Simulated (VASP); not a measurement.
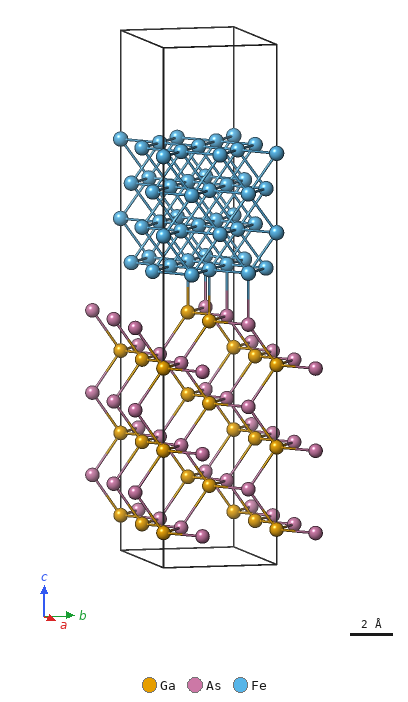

**Figure 1.** The starting structure (ball-and-stick view of the 2 × 1 repeat of the cell, with the vacuum cut short, seen slightly off an axis; bonded neighbours outside the cell are drawn too).

**Geometry relaxation, with input and output: Ga$_{3}$Fe$_{8}$As$_{3}$ (part 1 of 6)**

The run: geometry relaxation of Ga$_{3}$Fe$_{8}$As$_{3}$ (interface cell, 28 atoms in the cell). Method and program: Kohn-Sham DFT of a periodic cell, PBEsol, VASP PAW PBE potentials, recommended (VASP 6.6.1).

The run did not end well.

INCAR:
```
SYSTEM = Ga3Fe8As3
ALGO = Normal
DIPOL = 0.5 0.5 0.559
EDIFF = 1E-7
EDIFFG = -0.02
ENCUT = 520
GGA = PS
IBRION = 2
IDIPOL = 3
ISIF = 2
ISMEAR = 1
ISPIN = 2
KPAR = 8
LASPH = .TRUE.
LCHARG = .FALSE.
LDIPOL = .TRUE.
LMAXMIX = 4
LORBIT = 11
LREAL = .FALSE.
LWAVE = .FALSE.
MAGMOM = 0 0 0 0 0 0 0 0 0 0 0 0 2.5 2.5 2.5 2.5 2.5 2.5 2.5 2.5 2.5 2.5 2.5 2.5 2.5 2.5 2.5 2.5
NELM = 120
NSW = 90
PREC = Accurate
SIGMA = 0.1
```

KPOINTS:
```
k-points
0
G
  8 6 1
  0 0 0
```

POSCAR:
```
Ga3Fe8As3
1.0
    4.0044022200      0.0000000000      0.0000000000
    0.0000000000      5.6630800000      0.0000000000
    0.0000000000      0.0000000000     30.3049639600
Ga As Fe
6 6 16
Direct
    0.0000000000      0.0000000000      0.1979873700
    0.5000000000      0.5000000000      0.2640542100
    0.0000000000      1.0000000000      0.3301243600
    0.5000000000      0.5000000000      0.3961912100
    0.0000000000      1.0000000000      0.4622613500
    0.5000000000      0.5000000000      0.5283282000
    0.5000000000      0.2500000000      0.1979873700
    0.0000000000      0.7500000000      0.2640542100
    0.5000000000      0.2500000000      0.3301243600
    0.0000000000      0.7500000000      0.3961912100
    0.5000000000      0.2500000000      0.4622613500
    0.0000000000      0.7500000000      0.5283282000
    1.0000000000      0.7500000000      0.6108229400
    0.5000000000      0.5000000000      0.6108229400
    1.0000000000      0.2500000000      0.6108229400
    0.5000000000      0.0000000000      0.6108229400
    1.0000000000      0.5000000000      0.6745528400
    0.5000000000      0.2500000000      0.6745528400
    1.0000000000      0.0000000000      0.6745528400
    0.5000000000      0.7500000000      0.6745528400
    1.0000000000      0.2500000000      0.7382860300
    0.5000000000      0.0000000000      0.7382860300
    1.0000000000      0.7500000000      0.7382860300
    0.5000000000      0.5000000000      0.7382860300
    1.0000000000      0.0000000000      0.8020126300
    0.5000000000      0.7500000000      0.8020126300
    1.0000000000      0.5000000000      0.8020126300
    0.5000000000      0.2500000000      0.8020126300
```

Machine: 8 threads of Intel Xeon (Granite Rapids), 128 GiB of memory available, shared host.

Launch command:
```bash
cat potpaw_PBE.64/Ga_d/POTCAR potpaw_PBE.64/As/POTCAR potpaw_PBE.64/Fe/POTCAR > POTCAR
mpirun -np 8 vasp_std > vasp.out
```

OSZICAR:
```
N       E                     dE             d eps       ncg     rms          rms(c)
DAV:   1     0.242479953303E+04    0.24248E+04   -0.96107E+04 14290   0.180E+03
DAV:   2     0.256966226727E+03   -0.21678E+04   -0.20549E+04 12880   0.498E+02
DAV:   3    -0.151002287484E+03   -0.40797E+03   -0.34933E+03 13522   0.218E+02
DAV:   4    -0.205917838935E+03   -0.54916E+02   -0.51152E+02 19055   0.748E+01
DAV:   5    -0.208218517162E+03   -0.23007E+01   -0.22652E+01 16335   0.155E+01    0.481E+01
DAV:   6    -0.357541753299E+03   -0.14932E+03   -0.23834E+02 16632   0.133E+02    0.996E+01
DAV:   7    -0.112505885935E+04   -0.76752E+03   -0.84104E+03 24523   0.201E+02    0.164E+02
DAV:   8    -0.173760831692E+03    0.95130E+03   -0.35449E+03 20893   0.153E+02    0.108E+02
DAV:   9    -0.191405693561E+03   -0.17645E+02   -0.42634E+02 17440   0.101E+02    0.557E+01
DAV:  10    -0.203609618720E+03   -0.12204E+02   -0.22406E+02 16832   0.850E+01    0.733E+01
DAV:  11    -0.196102937745E+03    0.75067E+01   -0.10035E+02 16813   0.898E+01    0.509E+01
DAV:  12    -0.233232811443E+03   -0.37130E+02   -0.77190E+01 18168   0.784E+01    0.777E+01
DAV:  13    -0.189466299033E+03    0.43767E+02   -0.67521E+01 19291   0.476E+01    0.406E+01
DAV:  14    -0.190814417674E+03   -0.13481E+01   -0.31808E+01 20526   0.397E+01    0.245E+01
DAV:  15    -0.186157091667E+03    0.46573E+01   -0.19751E+01 19712   0.203E+01    0.153E+01
DAV:  16    -0.185051318823E+03    0.11058E+01   -0.27563E+00 19712   0.183E+01    0.141E+01
DAV:  17    -0.186362883169E+03   -0.13116E+01   -0.65627E+00 18320   0.133E+01    0.154E+01
DAV:  18    -0.185942096114E+03    0.42079E+00   -0.93758E-01 15704   0.740E+00    0.145E+01
DAV:  19    -0.185900392738E+03    0.41703E-01   -0.34654E-01 15056   0.243E+00    0.144E+01
DAV:  20    -0.185855763426E+03    0.44629E-01   -0.49870E-02 20448   0.160E+00    0.148E+01
DAV:  21    -0.185779013489E+03    0.76750E-01   -0.11350E-02 17480   0.603E-01    0.146E+01
DAV:  22    -0.185813779459E+03   -0.34766E-01   -0.11619E-02 18328   0.925E-01    0.146E+01
DAV:  23    -0.185899485434E+03   -0.85706E-01   -0.94228E-02 17600   0.293E+00    0.145E+01
DAV:  24    -0.187744162874E+03   -0.18447E+01   -0.21733E+00 18032   0.105E+01    0.178E+01
DAV:  25    -0.189977573299E+03   -0.22334E+01   -0.29236E+00 17096   0.113E+01    0.197E+01
DAV:  26    -0.193382811120E+03   -0.34052E+01   -0.40137E+00 15696   0.114E+01    0.237E+01
DAV:  27    -0.193731181325E+03   -0.34837E+00   -0.11391E+00 15472   0.660E+00    0.243E+01
DAV:  28    -0.194552858242E+03   -0.82168E+00   -0.62923E-01 15400   0.639E+00    0.244E+01
DAV:  29    -0.194844324733E+03   -0.29147E+00   -0.88596E-01 15232   0.736E+00    0.210E+01
DAV:  30    -0.192356035174E+03    0.24883E+01   -0.32827E+00 16352   0.824E+00    0.172E+01
DAV:  31    -0.192259727720E+03    0.96307E-01   -0.44059E-01 14650   0.290E+00    0.161E+01
DAV:  32    -0.192021969040E+03    0.23776E+00   -0.11843E-01 15336   0.203E+00    0.153E+01
DAV:  33    -0.190544519107E+03    0.14774E+01   -0.80168E-01 16672   0.390E+00    0.128E+01
DAV:  34    -0.189491690075E+03    0.10528E+01   -0.99974E-01 16760   0.410E+00    0.102E+01
DAV:  35    -0.189313144088E+03    0.17855E+00   -0.16085E-01 14755   0.174E+00    0.953E+00
DAV:  36    -0.188959292957E+03    0.35385E+00   -0.15333E-01 17696   0.186E+00    0.851E+00
DAV:  37    -0.188533305474E+03    0.42599E+00   -0.23906E-01 17020   0.246E+00    0.710E+00
DAV:  38    -0.188250216077E+03    0.28309E+00   -0.24642E-01 15720   0.214E+00    0.568E+00
DAV:  39    -0.188110296069E+03    0.13992E+00   -0.29771E-01 16411   0.299E+00    0.442E+00
DAV:  40    -0.188021662673E+03    0.88633E-01   -0.44149E-01 16760   0.371E+00    0.312E+00
DAV:  41    -0.188056758169E+03   -0.35095E-01   -0.99234E-02 17119   0.167E+00    0.278E+00
DAV:  42    -0.188087466278E+03   -0.30708E-01   -0.30710E-02 14605   0.118E+00    0.265E+00
DAV:  43    -0.188115835627E+03   -0.28369E-01   -0.25560E-02 16656   0.102E+00    0.258E+00
DAV:  44    -0.188128463507E+03   -0.12628E-01   -0.20224E-02 16480   0.122E+00    0.231E+00
DAV:  45    -0.188162329250E+03   -0.33866E-01   -0.69769E-02 17214   0.151E+00    0.185E+00
DAV:  46    -0.188182983500E+03   -0.20654E-01   -0.49978E-02 18502   0.893E-01    0.166E+00
DAV:  47    -0.188189776251E+03   -0.67928E-02   -0.87006E-03 17117   0.425E-01    0.157E+00
DAV:  48    -0.188203177055E+03   -0.13401E-01   -0.61991E-03 15453   0.353E-01    0.140E+00
DAV:  49    -0.188226511362E+03   -0.23334E-01   -0.13616E-02 15486   0.483E-01    0.130E+00
DAV:  50    -0.188241308781E+03   -0.14797E-01   -0.82546E-03 17084   0.301E-01    0.120E+00
DAV:  51    -0.188227965963E+03    0.13343E-01   -0.71336E-02 16599   0.111E+00    0.517E-01
DAV:  52    -0.188221029293E+03    0.69367E-02   -0.84856E-03 16688   0.535E-01    0.385E-01
DAV:  53    -0.188215629862E+03    0.53994E-02   -0.16431E-03 16134   0.293E-01    0.307E-01
DAV:  54    -0.188214226702E+03    0.14032E-02   -0.16114E-03 19607   0.293E-01    0.277E-01
DAV:  55    -0.188216460026E+03   -0.22333E-02   -0.13356E-03 17855   0.289E-01    0.237E-01
DAV:  56    -0.188217402475E+03   -0.94245E-03   -0.10899E-03 15294   0.266E-01    0.249E-01
DAV:  57    -0.188226355844E+03   -0.89534E-02   -0.17808E-03 15280   0.223E-01    0.273E-01
DAV:  58    -0.188232503765E+03   -0.61479E-02   -0.13973E-03 15131   0.146E-01    0.280E-01
DAV:  59    -0.188238527109E+03   -0.60233E-02   -0.16754E-03 15027   0.118E-01    0.279E-01
DAV:  60    -0.188241386171E+03   -0.28591E-02   -0.10494E-03 16027   0.157E-01    0.213E-01
DAV:  61    -0.188244309261E+03   -0.29231E-02   -0.24158E-03 17045   0.267E-01    0.113E-01
DAV:  62    -0.188246171889E+03   -0.18626E-02   -0.82555E-04 17270   0.149E-01    0.775E-02
DAV:  63    -0.188250033429E+03   -0.38615E-02   -0.28443E-04 15157   0.100E-01    0.485E-02
DAV:  64    -0.188256289549E+03   -0.62561E-02   -0.35297E-04 14411   0.607E-02    0.367E-02
DAV:  65    -0.188260624777E+03   -0.43352E-02   -0.21639E-04 17693   0.739E-02    0.596E-02
DAV:  66    -0.188264360694E+03   -0.37359E-02   -0.17054E-04 15185   0.580E-02    0.395E-02
DAV:  67    -0.188267046834E+03   -0.26861E-02   -0.10752E-04 15459   0.406E-02    0.335E-02
DAV:  68    -0.188268450832E+03   -0.14040E-02   -0.47558E-05 16351   0.271E-02    0.306E-02
DAV:  69    -0.188270533295E+03   -0.20825E-02   -0.86807E-05 14904   0.237E-02    0.275E-02
DAV:  70    -0.188271453132E+03   -0.91984E-03   -0.38745E-05 16152   0.210E-02    0.208E-02
DAV:  71    -0.188271665122E+03   -0.21199E-03   -0.13901E-05 17676   0.326E-02    0.192E-02
DAV:  72    -0.188272109037E+03   -0.44392E-03   -0.20191E-05 15441   0.210E-02    0.148E-02
DAV:  73    -0.188272598721E+03   -0.48968E-03   -0.40030E-05 14573   0.215E-02    0.106E-02
DAV:  74    -0.188272762771E+03   -0.16405E-03   -0.20808E-05 19918   0.171E-02    0.865E-03
DAV:  75    -0.188272811332E+03   -0.48561E-04   -0.66798E-06 17373   0.125E-02    0.603E-03
DAV:  76    -0.188272828591E+03   -0.17259E-04   -0.38473E-06 15299   0.103E-02    0.585E-03
DAV:  77    -0.188272823244E+03    0.53469E-05   -0.31792E-06 15384   0.640E-03    0.479E-03
DAV:  78    -0.188272820976E+03    0.22682E-05   -0.51982E-07 13168   0.453E-03    0.324E-03
DAV:  79    -0.188272827870E+03   -0.68942E-05   -0.70710E-07 11237   0.422E-03    0.232E-03
DAV:  80    -0.188272829068E+03   -0.11985E-05   -0.28272E-07 11792   0.329E-03    0.192E-03
DAV:  81    -0.188272836913E+03   -0.78446E-05   -0.77161E-07 12145   0.332E-03    0.270E-03
DAV:  82    -0.188272839512E+03   -0.25991E-05   -0.38590E-07 12160   0.266E-03    0.256E-03
DAV:  83    -0.188272840185E+03   -0.67279E-06   -0.15009E-07 10714   0.214E-03    0.119E-03
DAV:  84    -0.188272840274E+03   -0.88854E-07   -0.69047E-08  9776   0.105E-03
   1 F= -.18827284E+03 E0= -.18827081E+03  d E =-.188273E+03  mag=    37.3564
       N       E                     dE             d eps       ncg     rms          rms(c)
DAV:   1    -0.188357044293E+03   -0.84204E-01   -0.43081E+01 13910   0.138E+01    0.208E+00
DAV:   2    -0.188820891633E+03   -0.46385E+00   -0.25611E+00 18784   0.928E+00    0.585E+00
DAV:   3    -0.189046228456E+03   -0.22534E+00   -0.37344E+00 17688   0.125E+01    0.719E+00
DAV:   4    -0.188679978014E+03    0.36625E+00   -0.24814E+00 17165   0.957E+00    0.424E+00
DAV:   5    -0.188610391929E+03    0.69586E-01   -0.37435E-01 20231   0.495E+00    0.200E+00
DAV:   6    -0.188582734519E+03    0.27657E-01   -0.64819E-02 17068   0.245E+00    0.708E-01
DAV:   7    -0.188581931836E+03    0.80268E-03   -0.22944E-02 16176   0.121E+00    0.427E-01
DAV:   8    -0.188582264640E+03   -0.33280E-03   -0.15724E-02 15307   0.931E-01    0.472E-01
DAV:   9    -0.188584491723E+03   -0.22271E-02   -0.48888E-03 17856   0.601E-01    0.685E-01
DAV:  10    -0.188581840804E+03    0.26509E-02   -0.41281E-03 15492   0.672E-01    0.397E-01
DAV:  11    -0.188580855147E+03    0.98566E-03   -0.36776E-03 20206   0.490E-01    0.228E-01
DAV:  12    -0.188580906235E+03   -0.51087E-04   -0.10961E-03 19839   0.300E-01    0.194E-01
DAV:  13    -0.188580868277E+03    0.37957E-04   -0.67280E-04 15877   0.218E-01    0.113E-01
DAV:  14    -0.188580853013E+03    0.15265E-04   -0.26029E-04 15366   0.159E-01    0.814E-02
DAV:  15    -0.188580978712E+03   -0.12570E-03   -0.31338E-04 18939   0.143E-01    0.115E-01
DAV:  16    -0.188581018825E+03   -0.40113E-04   -0.88388E-05 15993   0.720E-02    0.111E-01
DAV:  17    -0.188581036209E+03   -0.17384E-04   -0.73951E-05 15775   0.777E-02    0.739E-02
DAV:  18    -0.188581114144E+03   -0.77935E-04   -0.41169E-05 18632   0.554E-02    0.699E-02
DAV:  19    -0.188581135000E+03   -0.20856E-04   -0.28030E-05 17175   0.520E-02    0.538E-02
DAV:  20    -0.188581149337E+03   -0.14337E-04   -0.50605E-05 17915   0.614E-02    0.514E-02
DAV:  21    -0.188581111975E+03    0.37362E-04   -0.33916E-05 17496   0.540E-02    0.402E-02
DAV:  22    -0.188580944902E+03    0.16707E-03   -0.35087E-05 17437   0.413E-02    0.262E-02
DAV:  23    -0.188580887146E+03    0.57756E-04   -0.15861E-05 17568   0.413E-02    0.263E-02
DAV:  24    -0.188580788286E+03    0.98860E-04   -0.15429E-05 16100   0.353E-02    0.228E-02
DAV:  25    -0.188580761523E+03    0.26763E-04   -0.93327E-06 16316   0.282E-02    0.265E-02
DAV:  26    -0.188580740112E+03    0.21411E-04   -0.69623E-06 15210   0.259E-02    0.115E-02
DAV:  27    -0.188580751845E+03   -0.11732E-04   -0.38028E-06 16693   0.171E-02    0.122E-02
DAV:  28    -0.188580767281E+03   -0.15437E-04   -0.20088E-06 15869   0.140E-02    0.705E-03
DAV:  29    -0.188580812901E+03   -0.45620E-04   -0.17370E-06 14746   0.767E-03    0.639E-03
DAV:  30    -0.188580846394E+03   -0.33493E-04   -0.11234E-06 15039   0.846E-03    0.665E-03
DAV:  31    -0.188580938669E+03   -0.92276E-04   -0.30712E-06 14455   0.845E-03    0.480E-03
DAV:  32    -0.188581033981E+03   -0.95312E-04   -0.33981E-06 14346   0.898E-03    0.583E-03
DAV:  33    -0.188581067145E+03   -0.33164E-04   -0.94972E-07 14678   0.631E-03    0.508E-03
DAV:  34    -0.188581136433E+03   -0.69288E-04   -0.18447E-06 12780   0.462E-03    0.319E-03
DAV:  35    -0.188581194858E+03   -0.58425E-04   -0.17447E-06 12674   0.359E-03    0.279E-03
DAV:  36    -0.188581217645E+03   -0.22788E-04   -0.52516E-07 12804   0.382E-03    0.249E-03
DAV:  37    -0.188581265217E+03   -0.47571E-04   -0.22914E-06 13115   0.333E-03    0.126E-03
DAV:  38    -0.188581285546E+03   -0.20329E-04   -0.10929E-06 12640   0.217E-03    0.128E-03
DAV:  39    -0.188581291028E+03   -0.54823E-05   -0.25934E-07 11083   0.146E-03    0.663E-04
DAV:  40    -0.188581294400E+03   -0.33719E-05   -0.15934E-07 10000   0.836E-04    0.480E-04
DAV:  41    -0.188581296343E+03   -0.19427E-05   -0.10420E-07  9949   0.684E-04    0.756E-04
DAV:  42    -0.188581297145E+03   -0.80204E-06   -0.47055E-08  8848   0.448E-04    0.742E-04
DAV:  43    -0.188581297571E+03   -0.42649E-06   -0.32702E-08  8430   0.434E-04    0.468E-04
DAV:  44    -0.188581297795E+03   -0.22344E-06   -0.24099E-08  8110   0.335E-04    0.273E-04
DAV:  45    -0.188581297885E+03   -0.90393E-07   -0.12846E-08  7765   0.253E-04
   2 F= -.18858130E+03 E0= -.18857889E+03  d E =-.308458E+00  mag=    37.4807
       N       E                     dE             d eps       ncg     rms          rms(c)
DAV:   1    -0.188267588634E+03    0.31371E+00   -0.13648E+02 14262   0.256E+01    0.360E+00
DAV:   2    -0.189515490980E+03   -0.12479E+01   -0.64081E+00 17703   0.158E+01    0.100E+01
DAV:   3    -0.190285566834E+03   -0.77008E+00   -0.98207E+00 18728   0.214E+01    0.124E+01
DAV:   4    -0.189016499143E+03    0.12691E+01   -0.55028E+00 17204   0.156E+01    0.654E+00
DAV:   5    -0.188885874847E+03    0.13062E+00   -0.95292E-01 20486   0.779E+00    0.342E+00
DAV:   6    -0.188800659047E+03    0.85216E-01   -0.22529E-01 17169   0.427E+00    0.135E+00
DAV:   7    -0.188797490621E+03    0.31684E-02   -0.74983E-02 16080   0.202E+00    0.790E-01
DAV:   8    -0.188798403996E+03   -0.91338E-03   -0.39873E-02 15122   0.145E+00    0.807E-01
DAV:   9    -0.188806361941E+03   -0.79579E-02   -0.15526E-02 17072   0.104E+00    0.120E+00
DAV:  10    -0.188802471378E+03    0.38906E-02   -0.87479E-03 15750   0.948E-01    0.949E-01
DAV:  11    -0.188795984951E+03    0.64864E-02   -0.13356E-02 17144   0.947E-01    0.508E-01
DAV:  12    -0.188795073249E+03    0.91170E-03   -0.58358E-03 19240   0.634E-01    0.347E-01
DAV:  13    -0.188795691214E+03   -0.61796E-03   -0.27144E-03 19109   0.411E-01    0.346E-01
DAV:  14    -0.188795609425E+03    0.81789E-04   -0.22149E-03 15527   0.422E-01    0.281E-01
DAV:  15    -0.188795391706E+03    0.21772E-03   -0.26958E-03 16155   0.412E-01    0.198E-01
DAV:  16    -0.188795497139E+03   -0.10543E-03   -0.36510E-04 16838   0.166E-01    0.199E-01
DAV:  17    -0.188795531667E+03   -0.34528E-04   -0.20732E-04 15455   0.122E-01    0.133E-01
DAV:  18    -0.188795644991E+03   -0.11332E-03   -0.12134E-04 17689   0.100E-01    0.137E-01
DAV:  19    -0.188795635711E+03    0.92804E-05   -0.10055E-04 16576   0.107E-01    0.109E-01
DAV:  20    -0.188795616300E+03    0.19411E-04   -0.83409E-05 16457   0.788E-02    0.105E-01
DAV:  21    -0.188795561199E+03    0.55101E-04   -0.65357E-05 16863   0.797E-02    0.963E-02
DAV:  22    -0.188795249429E+03    0.31177E-03   -0.88467E-05 17502   0.670E-02    0.640E-02
DAV:  23    -0.188795050859E+03    0.19857E-03   -0.77960E-05 17824   0.888E-02    0.648E-02
DAV:  24    -0.188794607415E+03    0.44344E-03   -0.94330E-05 18167   0.845E-02    0.387E-02
DAV:  25    -0.188794469420E+03    0.13800E-03   -0.48014E-05 17043   0.535E-02    0.411E-02
DAV:  26    -0.188794424246E+03    0.45174E-04   -0.17882E-05 15622   0.445E-02    0.240E-02
DAV:  27    -0.188794470508E+03   -0.46262E-04   -0.15979E-05 16548   0.250E-02    0.220E-02
DAV:  28    -0.188794508860E+03   -0.38352E-04   -0.71251E-06 15912   0.286E-02    0.196E-02
DAV:  29    -0.188794632388E+03   -0.12353E-03   -0.98896E-06 17122   0.245E-02    0.124E-02
DAV:  30    -0.188794772337E+03   -0.13995E-03   -0.55733E-06 17083   0.161E-02    0.132E-02
DAV:  31    -0.188794872996E+03   -0.10066E-03   -0.31663E-06 15443   0.151E-02    0.978E-03
DAV:  32    -0.188795198362E+03   -0.32537E-03   -0.12394E-05 13772   0.837E-03    0.764E-03
DAV:  33    -0.188795431333E+03   -0.23297E-03   -0.78449E-06 15609   0.133E-02    0.108E-02
DAV:  34    -0.188795555611E+03   -0.12428E-03   -0.34686E-06 15284   0.120E-02    0.557E-03
DAV:  35    -0.188795729078E+03   -0.17347E-03   -0.59184E-06 13155   0.669E-03    0.639E-03
DAV:  36    -0.188795818262E+03   -0.89184E-04   -0.25513E-06 14503   0.791E-03    0.691E-03
DAV:  37    -0.188795894844E+03   -0.76582E-04   -0.25732E-06 13683   0.742E-03    0.293E-03
DAV:  38    -0.188795976559E+03   -0.81715E-04   -0.42077E-06 13361   0.422E-03    0.213E-03
DAV:  39    -0.188796013604E+03   -0.37044E-04   -0.21861E-06 14303   0.321E-03    0.143E-03
DAV:  40    -0.188796024504E+03   -0.10900E-04   -0.50027E-07 12139   0.180E-03    0.851E-04
DAV:  41    -0.188796030484E+03   -0.59799E-05   -0.25088E-07 10737   0.116E-03    0.106E-03
DAV:  42    -0.188796033730E+03   -0.32462E-05   -0.16334E-07 10284   0.617E-04    0.997E-04
DAV:  43    -0.188796035223E+03   -0.14927E-05   -0.67378E-08  8778   0.608E-04    0.742E-04
DAV:  44    -0.188796036304E+03   -0.10817E-05   -0.59688E-08  8976   0.504E-04    0.487E-04
DAV:  45    -0.188796036943E+03   -0.63863E-06   -0.43299E-08  8841   0.335E-04    0.430E-04
DAV:  46    -0.188796037253E+03   -0.31032E-06   -0.26771E-08  8309   0.323E-04    0.210E-04
DAV:  47    -0.188796037377E+03   -0.12399E-06   -0.18380E-08  7907   0.306E-04    0.105E-04
```

The PBEsol relaxation behind this (28 atoms in its input) was stopped at its time limit after 3.4 h of wall time on 8 MPI ranks of Intel Xeon 6975P-C (Granite Rapids). The machine was shared with other jobs.
